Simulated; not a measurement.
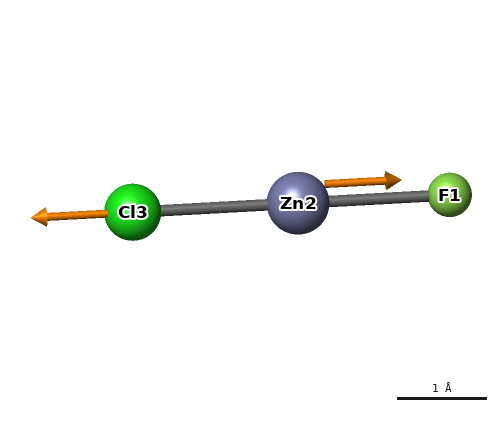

Arrows show the forces on the atoms, 0.2 Å of arrow for 1 eV/Å; forces under a tenth of the largest aren't drawn. Level of theory: PBE0-D4/def2-TZVP.

Q: Along which bond is the force strongest?

A: Zn2–Cl3, now 1.897 Å: the forces push its atoms apart, so a first step downhill lengthens it.

List the force components in the frame of the picture (x right, y up, z towards the viewer), in eV/Å.

```tsv
atom	Fx	Fy	Fz
F1	0.00	0.00	0.00
Zn2	4.37	0.24	−0.65
Cl3	−4.37	−0.24	0.65
```

The run behind this (3 atoms in its input) took 1.8 s of wall time on 2 threads (processor not recorded). The program was a development build.
